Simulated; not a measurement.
# States layer by layer in Cs/Ir(111)

The density of states of Cs/Ir(111), projected onto the atoms of each layer (PBE, 7 × 7 k-points in the plane). Symbols along the top name the layers, the dashed line is the Fermi level. The brightest or darkest 1 % of values share one colour.

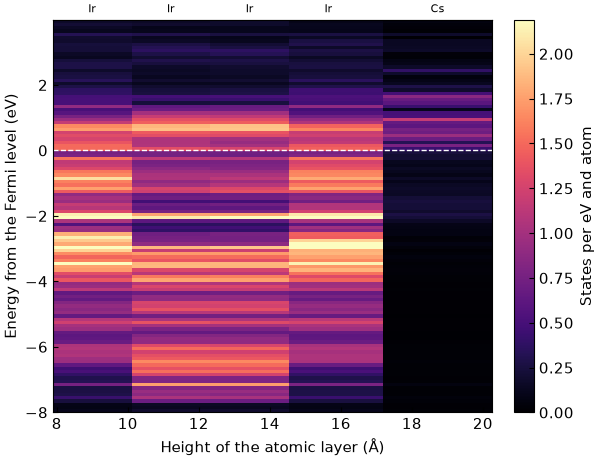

Within 1 eV of the Fermi level the Ir layers at 9.0 and 15.7 Å have the most states, 1.37 per eV and atom, and the Cs layer at 18.7 Å (one atom a cell, where full layers have four) the fewest, 0.43. There is one Cs atom to 25.5 Å² of surface. Cs sits on the upper face alone, in fcc hollows; whether it would rather sit elsewhere isn't told here. The lower face is bare. Spin–orbit coupling is left out.

Unless a measurement is named, the values are calculated.

Measured cost: 4 min on 4 threads of Arm Neoverse V2, shared host (relaxation of atoms and DOS, PBE, CsIr16, 17 atoms, k-mesh 7×7×1, cutoff 420 eV).
